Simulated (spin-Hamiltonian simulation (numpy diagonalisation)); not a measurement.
# Energy levels of V³⁺ in a magnetic field

Levels of a spin Hamiltonian for V³⁺ with the field along x. Spin S = 1; g = 1.9048; D = −6740 MHz; E = −674 MHz.

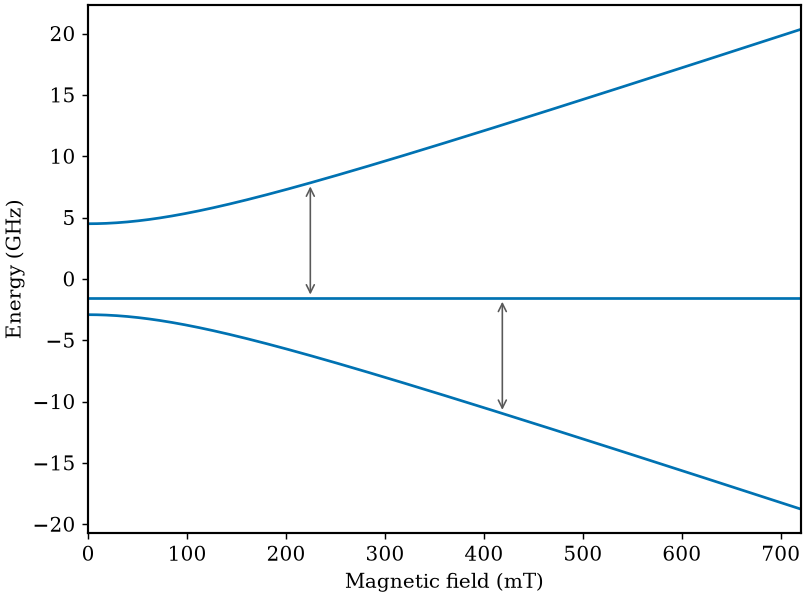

The diagram has 3 levels: 2S + 1 = 3 for the electron spin; the nucleus is left out. At zero field they fall into three groups between 0 and 7410 MHz above the lowest. The splitting is the zero-field splitting of the electron spin. Arrows mark the allowed transitions at 9.4 GHz: 224.5 mT and 418.6 mT.

Values given without a source come from calculations.
